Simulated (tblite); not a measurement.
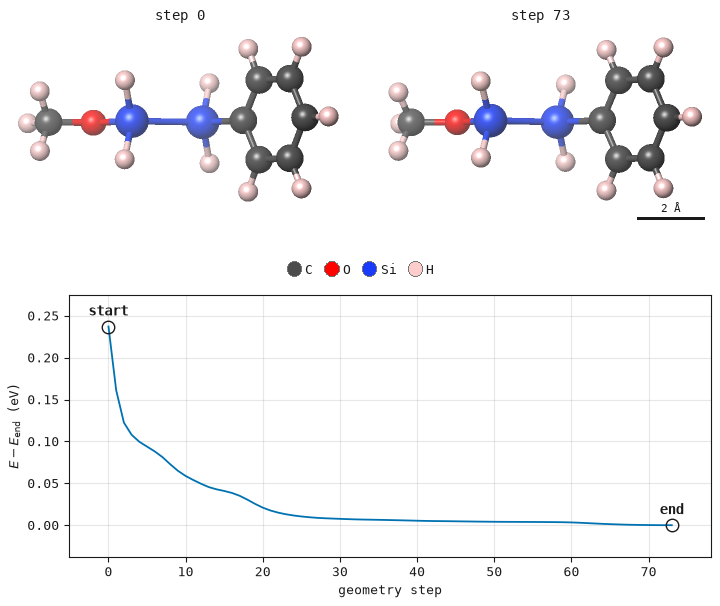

First and last geometry of a relaxation of C₇H₁₂OSi₂, with the history of the run. The picture is a ball-and-stick view, seen at a tilt.

Theory: GFN2-xTB geometry optimisation, gas phase (tblite). 

What do the curves and the structures tell?

Answer. It converged. The largest move after the best rigid fit is that of an H atom, 0.48 Å. By element the largest moves are H 0.48 Å, Si 0.30 Å, O 0.26 Å, C 0.20 Å. Near-neighbour distances that change, for instance: O–Si 1.687 → 1.626 Å, Si–Si 2.328 → 2.299 Å, C–O 1.417 → 1.393 Å, C–C 1.405 → 1.383 Å. Among the angles between lasting bonds that change: C–O–Si 117.2° → 128.4°, O–Si–Si 110.4° → 99.9°, Si–Si–H 110.9° → 117.0°. After 73 geometry steps the energy has fallen by 0.237 eV. Cost: 1.4 s on 1 thread of Arm Neoverse N1, on a shared host.

| step | E − E(0), eV |
| --- | --- |
| 0 | 0.0000 |
| 1 | -0.0760 |
| 2 | -0.1147 |
| 3 | -0.1292 |
| 4 | -0.1375 |
| 5 | -0.1433 |
| 6 | -0.1490 |
| 7 | -0.1558 |
| 8 | -0.1643 |
| 9 | -0.1722 |
| 10 | -0.1784 |
| 13 | -0.1916 |
| 17 | -0.2020 |
| 20 | -0.2161 |
| 23 | -0.2240 |
| 27 | -0.2283 |
| 30 | -0.2295 |
| 33 | -0.2304 |
| 37 | -0.2311 |
| 40 | -0.2317 |
| 43 | -0.2322 |
| 46 | -0.2326 |
| 50 | -0.2330 |
| 53 | -0.2331 |
| 56 | -0.2333 |
| 60 | -0.2338 |
| 63 | -0.2350 |
| 66 | -0.2362 |
| 70 | -0.2369 |
| 73 | -0.2371 |
